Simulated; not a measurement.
# GeH2 (model cell, started as rutile): a soft mode frozen in, part 2 of 2

Wanted: the energy along a soft mode of GeH2 (model cell, started as rutile) and the structure at the end.

DFT PBEsol, scalar-relativistic, plane waves, PAW.

So far, highest frequency on the path or at a solved wavevector (cm⁻¹): step 2 (response at finite wavevector) 1121. Also lowest frequency on the path (cm⁻¹): step 2 -829.

The structure was built from a prototype and need not be the compound's stable phase.

## (4) The mode frozen in, largest atomic shift 0.32 Å

The atoms are moved along the unstable eigenvector, the largest shift by 0.32 Å, with the cell fixed.

input.yaml reads:

```yaml
crystal:
  lattice:
    - [4.3161536403, 0.0, 3.2501309717]
    - [4.3161536403, 0.0, -3.2501309717]
    - [0.0, 4.3161536403, 3.2501309717]
  atoms:
    - { symbol: Ge, position: [0.0, 0.0, 0.0] }
    - { symbol: Ge, position: [0.5, 0.5, 0.0] }
    - { symbol: Ge, position: [0.25, 0.2497805055, 0.4997805055] }
    - { symbol: Ge, position: [0.75, 0.7502194945, 0.5002194945] }
    - { symbol: H, position: [0.0492287854, 0.2603982348, 0.3096270202] }
    - { symbol: H, position: [0.4507712146, 0.8588558055, 0.3096270202] }
    - { symbol: H, position: [-0.0492287854, 0.7396017652, 0.6903729798] }
    - { symbol: H, position: [0.5492287854, 0.1411441945, 0.6903729798] }
    - { symbol: H, position: [0.5596270202, 0.2573506446, 0.1977236245] }
    - { symbol: H, position: [0.0596270202, 0.7426493554, 0.1830223352] }
    - { symbol: H, position: [0.9403729798, 0.2573506446, 0.8169776648] }
    - { symbol: H, position: [0.4403729798, 0.7426493554, 0.8022763755] }
kpoints:
  mp_grid: { grid: [8, 8, 8] }
hamiltonian:
  xc: pbesol
scf:
  occupations: { method: methfessel_paxton, width: 0.15 }
output:
  forces: true
  stress: true
  eigenvalues: true
```

The run is started by

```sh
dft run input.yaml --threads 8 --pin off --max-ram 14336MiB --backend cpu --events-out ev --progress --plain --runs-dir out
```

Numbers of over 12 decimals in the logs are rounded to 6 here.

The program printed:

```text
[...]
Crystal: 12 atoms, lattice volume = 121.095 Å³
Basis set: ecut = 420 eV, 2323 PW (Γ), exchange–correlation on 80×80×80 points (8 copies of the dense FFT grid, shifted against one another)
Bands: 44, of which v1, the nominal top of the filled ones, is band 32 counted from 1 (31 counted from 0)
Symmetry: 8 space group operations
[...]
k-points: 95 of 512
[...]
k-point 0: bands = [... 28 lower, 1.8114, 2.0999, 4.4167, 5.5103, 6.6683, 8.3645, 9.0102, 9.7944, ... 8 higher]
  k-point 1: bands = [... 28 lower, 2.5907, 2.8204, 4.4886, 5.7364, 6.5500, 8.4624, 9.1270, 9.3392, ... 8 higher]
  k-point 2: bands = [... 28 lower, 3.7451, 3.9538, 4.4833, 6.3364, 6.5394, 7.8528, 8.7237, 9.9268, ... 8 higher]
  k-point 94: bands = [... 28 lower, 3.0823, 3.0855, 6.6594, 7.4663, 9.3690, 10.0138, 10.4028, 10.8257, ... 8 higher]
[key lines of the parts left out:]
SCF converged after 8 iterations
Free energy (F): -17133.721771 eV
Fermi energy:    7.031782 eV
P = ⅓ Tr σ = 1.7741 GPa (17.741 kbar)
```

The job ended after 3.4 s (8 threads of Arm Neoverse V2, shared host; peak memory 0.78 GiB).

Numbers from this step:

| Property | Result |
| --- | --- |
| pressure | 1.774 GPa |
| energy from the undistorted cell | -18.76 meV/atom |

The energy, extrapolated to zero smearing, is -18.76 meV/atom against the undistorted cell.

The run ends at a pressure of 1.77 GPa, with forces up to 0.14 eV/Å.

## (5) Energy along the mode, all amplitudes (two of the runs are shown above)

An imaginary frequency means negative curvature, so the energy should fall and then rise again as anharmonic terms take over.

Numbers from this step:

- depth at the lowest point sampled: 18.76 meV/atom
- largest atomic shift at that point: 0.32 Å

Table of energy from the parent by largest atomic shift:

```
largest atomic shift (Å)  energy from the parent (meV/atom)
                   0.000                                  0
                   0.040                             -0.513
                   0.080                              -1.93
                   0.140                              -5.56
                   0.220                              -12.1
                   0.320                              -18.8
                   0.450                              -15.1
                   0.600                               21.8
```

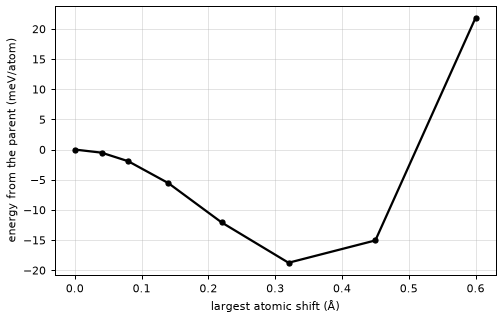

Energy from the parent against largest atomic shift.

Displacement at unit largest shift by atom:

```
atom  x (Å)  y (Å)  z (Å)  size
 Ge1   0.00   0.00   0.00  0.00
 Ge2   0.00   0.00   0.00  0.00
 Ge3   0.00   0.00   0.00  0.00
 Ge4   0.00   0.00   0.00  0.00
  H5   0.00   0.00   1.00  1.00
  H6   0.00   0.00  -1.00  1.00
  H7   0.00   0.00  -1.00  1.00
  H8   0.00   0.00   1.00  1.00
  H9   0.10   0.10   0.00  0.14
 H10  -0.10  -0.10   0.00  0.14
 H11   0.10   0.10   0.00  0.14
 H12  -0.10  -0.10   0.00  0.14
```

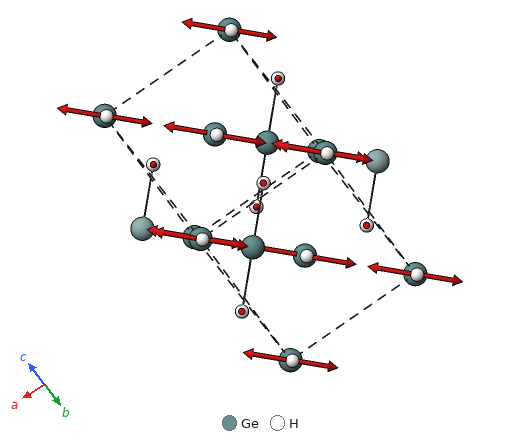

Displacement at unit largest shift as arrows, the longest 1 Å. Some periodic images of atoms are drawn too.

The lowest of the steps tried is at 0.32 Å, 18.8 meV/atom below the parent; the bottom of the well need not coincide with a step.

## (6) Relaxing from the distorted cell

Starting from the lowest point found, all atoms and the cell are let go, so that strain and other modes of the same symmetry can join in.

Changes to input.yaml since step 4:

```diff
@@ -28 +28,6 @@
   eigenvalues: true
+relax:
+  adjacent_minimum: "off"
+  f_tol: 0.002
+  max_steps: 120
+  cell: { stress_tol: 0.03 }
```

The program printed:

```text
[...]
Crystal: 12 atoms, lattice volume = 121.095 Å³
Basis set: ecut = 420 eV, 2323 PW (Γ), exchange–correlation on 80×80×80 points (8 copies of the dense FFT grid, shifted against one another)
Bands: 44, of which v1, the nominal top of the filled ones, is band 32 counted from 1 (31 counted from 0)
Symmetry: 8 space group operations
[...]
k-points: 95 of 512
[...]
SCF iter   1: F=—  HF=-17133.742105 eV  |F-HF|=—  |Δ(HF+E_count)|=         —  Δρ=7.59e-3  dr2=5.65e-2  ethr=1.77e-3  ⟨swp⟩=5.6  Hψ=15964  notcnv=0  defer=16
[...]
SCF iter   8: F=-17133.721771 eV  HF=-17133.721771 eV  |F-HF|=9.68e-8  |Δ(HF+E_count)|=   3.63e-9  S|Δr|=    0.00e0  Δρ=7.34e-6  dr2=3.87e-8  ethr=1.56e-10  ⟨swp⟩=8.5  Hψ=17056  notcnv=0
SCF 1 converged in 8 iterations: F = -17133.721771 eV  dr2 = 3.87e-8
[...]
relax step   1: F+E_penalty+E_count = -17133.72177114 eV  Δ(F+E_penalty+E_count) = +0.000e0 eV  max|allowed force component| = 1.056e-1 eV/Å  Δτ_max = 0.0000 Å  P = +1.774 GPa  Ω = 121.095 Å³  (8 SCF iters, dr2 threshold 1.00e-7 eV, accepted)
Crystal: 12 atoms, lattice volume = 125.369 Å³
Basis set: ecut = 420 eV, 2435 PW (Γ), exchange–correlation on 80×80×80 points (8 copies of the dense FFT grid, shifted against one another)
[...]
SCF iter   7: F=-17133.795563 eV  HF=-17133.795563 eV  |F-HF|=2.24e-8  |Δ(HF+E_count)|=   3.22e-7  S|Δr|=    0.00e0  Δρ=8.39e-6  dr2=1.65e-7  ethr=1.87e-9  ⟨swp⟩=5.5  Hψ=15224  notcnv=0
SCF 2 converged in 7 iterations: F = -17133.795563 eV  dr2 = 1.65e-7
[...]
relax step   2: F+E_penalty+E_count = -17133.79556332 eV  Δ(F+E_penalty+E_count) = -7.379e-2 eV  max|allowed force component| = 1.413e-1 eV/Å  Δτ_max = 0.1196 Å  P = -1.144 GPa  Ω = 125.369 Å³  energy of the carried Pulay correction = -3.468e-3 eV  (7 SCF iters, dr2 threshold 1.20e-6 eV, accepted)
Crystal: 12 atoms, lattice volume = 123.857 Å³
Basis set: ecut = 420 eV, 2391 PW (Γ), exchange–correlation on 80×80×80 points (8 copies of the dense FFT grid, shifted against one another)
[...]
SCF iter   5: F=-17133.809488 eV  HF=-17133.809488 eV  |F-HF|=1.37e-7  |Δ(HF+E_count)|=   2.04e-6  S|Δr|=    0.00e0  Δρ=2.14e-5  dr2=6.58e-7  ethr=1.87e-9  ⟨swp⟩=2.8  Hψ=15818  notcnv=0
SCF 3 converged in 5 iterations: F = -17133.809488 eV  dr2 = 6.58e-7
relax step   3: F+E_penalty+E_count = -17133.80948828 eV  Δ(F+E_penalty+E_count) = -1.392e-2 eV  max|allowed force component| = 8.428e-2 eV/Å  Δτ_max = 0.0236 Å  P = -0.328 GPa  Ω = 123.857 Å³  energy of the carried Pulay correction = -2.255e-3 eV  (5 SCF iters, dr2 threshold 1.20e-6 eV, accepted)
[...]
relax step   4: F+E_penalty+E_count = -17133.81387140 eV  Δ(F+E_penalty+E_count) = -4.383e-3 eV  max|allowed force component| = 3.065e-2 eV/Å  Δτ_max = 0.0191 Å  P = +0.135 GPa  Ω = 123.589 Å³  energy of the carried Pulay correction = -2.038e-3 eV  (6 SCF iters, dr2 threshold 5.11e-7 eV, accepted)
[...]
relax step   5: F+E_penalty+E_count = -17133.81452560 eV  Δ(F+E_penalty+E_count) = -6.542e-4 eV  max|allowed force component| = 4.717e-3 eV/Å  Δτ_max = 0.0182 Å  P = -0.078 GPa  Ω = 123.842 Å³  energy of the carried Pulay correction = -2.243e-3 eV  (6 SCF iters, dr2 threshold 1.05e-7 eV, accepted)
[...]
relax step   6: F+E_penalty+E_count = -17133.81482526 eV  Δ(F+E_penalty+E_count) = -2.997e-4 eV  max|allowed force component| = 3.189e-3 eV/Å  Δτ_max = 0.0038 Å  P = -0.030 GPa  Ω = 123.679 Å³  energy of the carried Pulay correction = -2.111e-3 eV  (5 SCF iters, dr2 threshold 1.04e-7 eV, accepted)
[...]
relax step   7: F+E_penalty+E_count = -17133.81496338 eV  Δ(F+E_penalty+E_count) = -1.381e-4 eV  max|allowed force component| = 1.555e-3 eV/Å  Δτ_max = 0.0034 Å  P = -0.007 GPa  Ω = 123.556 Å³  energy of the carried Pulay correction = -2.012e-3 eV  (6 SCF iters, dr2 threshold 5.25e-9 eV, accepted)
[...]
relax step   8: F+E_penalty+E_count = -17133.81748077 eV  Δ(F+E_penalty+E_count) = -2.517e-3 eV  max|allowed force component| = 1.406e-3 eV/Å  Δτ_max = 0.0000 Å  P = +0.007 GPa  Ω = 123.556 Å³  stress off target by 5.21e-2 GPa  SCF on the basis re-selected at this cell (its energy is not comparable with the rows above)  (7 SCF iters)
[...]
relax step   9: F+E_penalty+E_count = -17133.81749280 eV  Δ(F+E_penalty+E_count) = -1.203e-5 eV  max|allowed force component| = 2.625e-4 eV/Å  Δτ_max = 0.0010 Å  P = +0.001 GPa  Ω = 123.567 Å³  energy of the carried Pulay correction = -6.028e-6 eV  (5 SCF iters, dr2 threshold 6.80e-9 eV, accepted)
[...]
SCF iter   6: F=-17133.817502 eV  HF=-17133.817502 eV  |F-HF|=1.46e-11  |Δ(HF+E_count)|=    0.00e0  S|Δr|=    0.00e0  Δρ=9.44e-8  dr2=7.23e-12  ethr=1.00e-12  ⟨swp⟩=4.4  Hψ=12324  notcnv=0
SCF 10 converged in 6 iterations: F = -17133.817502 eV  dr2 = 7.23e-12
relax step  10: F+E_penalty+E_count = -17133.81750246 eV  Δ(F+E_penalty+E_count) = -9.652e-6 eV  max|allowed force component| = 2.520e-4 eV/Å  Δτ_max = 0.0000 Å  P = +0.001 GPa  Ω = 123.567 Å³  stress off target by 1.78e-3 GPa  SCF on the basis re-selected at this cell (its energy is not comparable with the rows above)  (6 SCF iters)
[...]
SCF converged after 6 iterations
[...]
Free energy (F): -17133.817502 eV
[...]
Internal energy: -17133.816652 eV  (E = F + TS)
E sigma→0 (E₀):  -17133.817290 eV
Entropy (-TS):   -0.000850 eV (-0.071 meV/atom)
Fermi energy:    6.657354 eV
[...]
--- Forces (eV/Å), atoms counted from 1 ---
  atom   1  Ge     0.00000000    -0.00000000    -0.00000000
  atom   2  Ge     0.00000000    -0.00000000     0.00000000
  atom   3  Ge     0.00003774     0.00003774     0.00000000
  atom   4  Ge    -0.00003774    -0.00003774     0.00000000
  atom   5  H      0.00006276     0.00006276    -0.00001727
  atom   6  H      0.00006276     0.00006276     0.00001727
  atom   7  H     -0.00006276    -0.00006276     0.00001727
  atom   8  H     -0.00006276    -0.00006276    -0.00001727
  atom   9  H      0.00010125    -0.00025199     0.00000000
  atom  10  H      0.00025199    -0.00010125     0.00000000
  atom  11  H     -0.00025199     0.00010125     0.00000000
  atom  12  H     -0.00010125     0.00025199     0.00000000
  max |Σ_I F_I| component: 6.51e-19 eV/Å
--- Stress (GPa, compression-positive) ---
        0.000058      -0.000110       0.000000
       -0.000110       0.000058      -0.000000
        0.000000      -0.000000       0.001782
  P = ⅓ Tr σ = 0.0006 GPa (0.006 kbar)
--- Band table (eV; the first three rows and the last of 95) ---
  k-point 0: bands = [... 28 lower, 1.7644, 2.0447, 3.5406, 5.2170, 6.7846, 7.2468, 8.9618, 9.7947, ... 8 higher]
  k-point 1: bands = [... 28 lower, 2.5428, 2.7088, 3.6952, 5.4539, 6.6592, 7.3648, 9.0850, 9.3038, ... 8 higher]
  k-point 2: bands = [... 28 lower, 3.6544, 3.7626, 4.0507, 6.0758, 6.4637, 7.7122, 7.7897, 9.5865, ... 8 higher]
  k-point 94: bands = [... 28 lower, 2.9905, 3.0717, 5.8666, 7.2695, 8.6211, 9.0056, 9.5706, 10.5464, ... 8 higher]
--- Relaxed structure (8 steps of the walk, 8 accepted, 2 SCFs on fresh bases) ---
  F+E_penalty+E_count = -17133.81750246 eV   max|allowed force component| = 2.520e-4 eV/Å   (the final SCF, on the basis selected at the relaxed cell)
  cell:  # Å, volume = 123.5667 Å³
    - [4.276128, -0.014095, 3.378896]
    - [4.276128, -0.014095, -3.378896]
    - [-0.014095, 4.276128, 3.378896]
  atoms:
    - { symbol: Ge, position: [-3.537858187786688e-19, 0, 8.080150242101451e-19] }
    - { symbol: Ge, position: [0.5, 0.500000, 8.673617379884035e-19] }
    - { symbol: Ge, position: [0.250000, 0.263308, 0.513308] }
    - { symbol: Ge, position: [0.75, 0.736692, 0.486692] }
    - { symbol: H, position: [0.069064, 0.243752, 0.312816] }
    - { symbol: H, position: [0.430936, 0.881880, 0.312816] }
    - { symbol: H, position: [-0.069064, 0.756248, 0.687184] }
    - { symbol: H, position: [0.569064, 0.118120, 0.687184] }
    - { symbol: H, position: [0.563164, 0.270992, 0.207828] }
    - { symbol: H, position: [0.063164, 0.729008, 0.165845] }
    - { symbol: H, position: [0.936836, 0.270992, 0.834155] }
    - { symbol: H, position: [0.436836, 0.729008, 0.792172] }
```

Run time: 33 s. Hardware: 8 threads; peak memory 0.84 GiB.

The steps of the relaxation:

```
step  energy less that of the first step (eV)  largest force component (eV/Å)  pressure (GPa)  volume (Å³)
   1                                   0.0000                          0.1056            1.77       121.09
   2                                  -0.0738                          0.1413           -1.14       125.37
   3                                  -0.0877                          0.0843           -0.33       123.86
   4                                  -0.0921                          0.0307            0.13       123.59
   5                                  -0.0928                          0.0047           -0.08       123.84
   6                                  -0.0931                          0.0032           -0.03       123.68
   7                                  -0.0932                          0.0016           -0.01       123.56
  8*                                  -0.0957                          0.0014            0.01       123.56
   9                                  -0.0957                          0.0003            0.00       123.57
 10*                                  -0.0957                          0.0003            0.00       123.57
```

Relaxation steps marked * repeat the geometry before them on a plane-wave basis chosen anew for their cell, so energy and pressure can jump there.

Forces are held to the 8 operations that the run works with; a distortion that breaks them can't arise in this run.

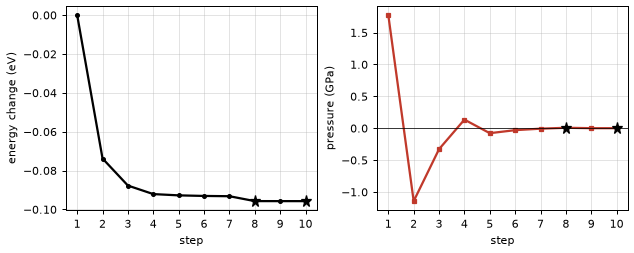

Energy and pressure along the relaxation. Stars mark steps on a basis chosen anew.

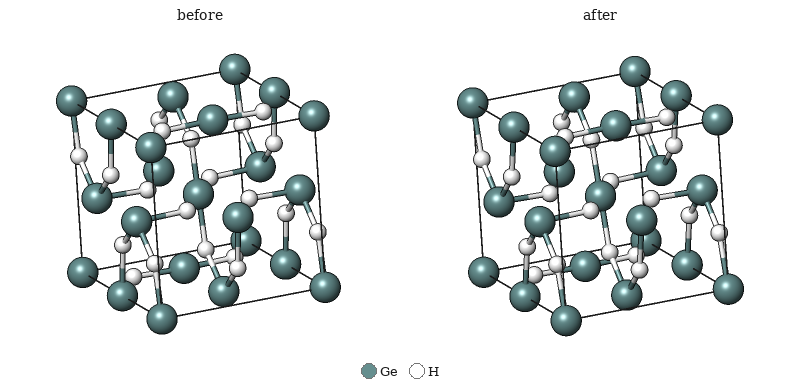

Before and after, at one scale. Bonds to atoms that aren't drawn are left out.

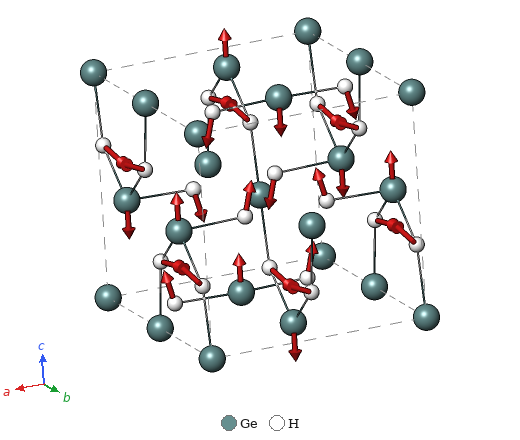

Displacements in the relaxation, exaggerated, measured against the changing cell; the longest in the cell stands for 0.14 Å. Bonds to atoms that aren't drawn are left out. Some periodic images of atoms are drawn too.

```
conventional cell, symmetrised  before  after  change
                         a (Å)   6.104  6.067  -0.6 %
                         b (Å)   6.500  6.758  +4.0 %
                         c (Å)   6.104  6.027  -1.3 %
              volume (Å³/atom)   10.09  10.30  +2.0 %
```

The atoms that moved most (Å, as changes of fractional coordinates times the final cell):

```
atom      dx      dy      dz  length
  H7  -0.014  -0.014  -0.134   0.135
  H8  -0.014  -0.014   0.134   0.135
  H6   0.014   0.014  -0.134   0.135
  H5   0.014   0.014   0.134   0.135
 H12  -0.073  -0.043   0.000   0.085
 H10  -0.043  -0.073   0.000   0.085
  H9   0.073   0.043   0.000   0.085
 H11   0.043   0.073   0.000   0.085
```

Final coordinates:

```
Ge H
1.0
     4.27613   -0.01410    3.37890
     4.27613   -0.01410   -3.37890
    -0.01410    4.27613    3.37890
Ge H
4 8
Cartesian
  0.0000 0.0000 0.0000
  4.2761 -0.0141 0.0000
  2.1877 2.1877 1.6894
  6.3504 2.0602 1.6894
  1.3332 1.3332 0.4667
  5.6094 1.3191 -0.4667
  2.9288 2.9288 -0.4667
  2.9288 2.9288 3.8456
  3.5640 0.8769 1.6894
  3.3851 0.6980 -1.6894
  5.1531 3.5499 5.0683
  4.9741 3.3710 1.6894
```

This step gave:

```
pressure        : 6.32e-4 GPa
volume per atom : 10.30 Å³
```

The distorted start has space group Imma; the relaxation ends in Imma.

## (7) Results

```json
{
  "unstable mode of the parent": "q = (-0.5, -0.5, -0.5), 786i cm⁻¹",
  "depth at the lowest point sampled": "18.8 meV/atom",
  "largest atomic shift at that point": "0.32 Å",
  "space group reached (within 0.01 Å)": "Imma",
  "energy gained over the parent (first relaxation, on the mesh of the frozen mode)": "26.7 meV/atom",
  "volume per atom, phase reached": "10.3 Å³"
}
```

What this shows: Along this mode the structure falls into Imma, 26.7 meV/atom below the parent. At the parent's cell the well is 18.76 meV/atom deep on the steps tried, with its lowest point at a shift of 0.32 Å. Relaxing atoms and cell changes the gain by +7.93 meV/atom against the lowest step (energies at zero smearing). The modes of the phase reached were not computed on this path. Of the 6 patterns followed to their end from this parent, this one ends 94.5 meV/atom above the lowest, P4_12_12. Each path keeps the symmetry of its pattern, so a lower phase may lie along a pattern not tried. The q mesh stands for a supercell only 6.5 Å across, so branches between the solved wavevectors are rough. With no gap, or one that is small against the smearing, the frequencies hang on the k mesh and the smearing, most of all near Kohn anomalies. The starting cell was built on a prototype and not taken from a measurement, so the phase need not exist.

[Logs are printed without paths, hosts, clocks, repeated set-up lines and the standing remarks that a program may print on its own settings, such as how far it seeks lower states.]

[Hosts, paths, dates, database ids (printed as entryN), source tags and the programs' standing remarks are cut or masked in the printed files.]
